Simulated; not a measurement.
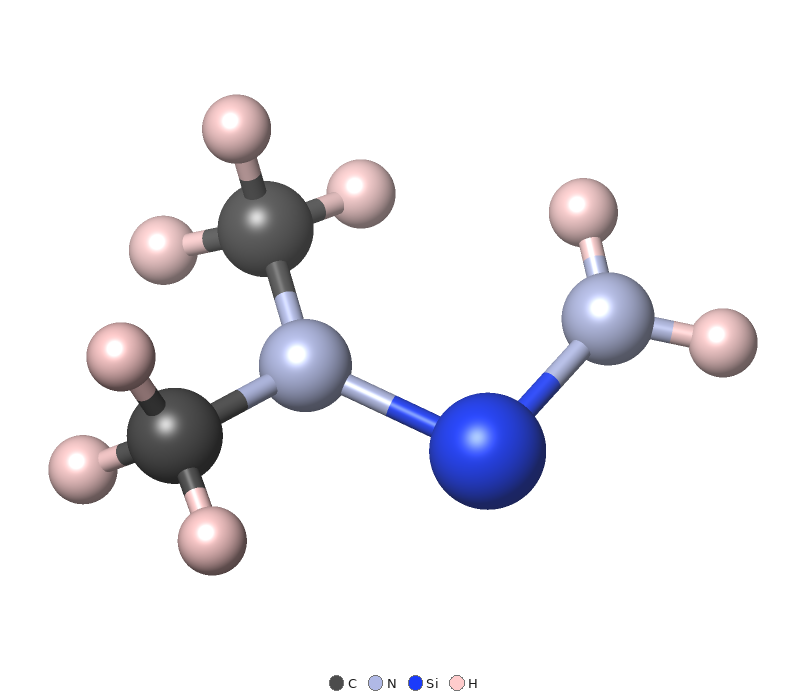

The geometry was computed by an optimisation with PBE-D4/def2-SVP. No frequency run is at hand to confirm it as a minimum.

Give the structural formula.

SMILES: CN(C)[Si]N

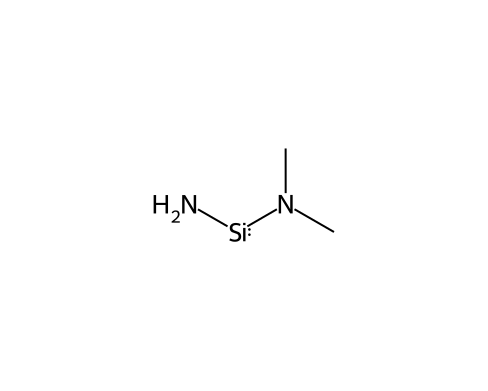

A run of the calculation behind this (13 atoms in its input) took 27 s of wall time on 4 threads of Arm Neoverse V1. The host was shared, and the program was a development build.
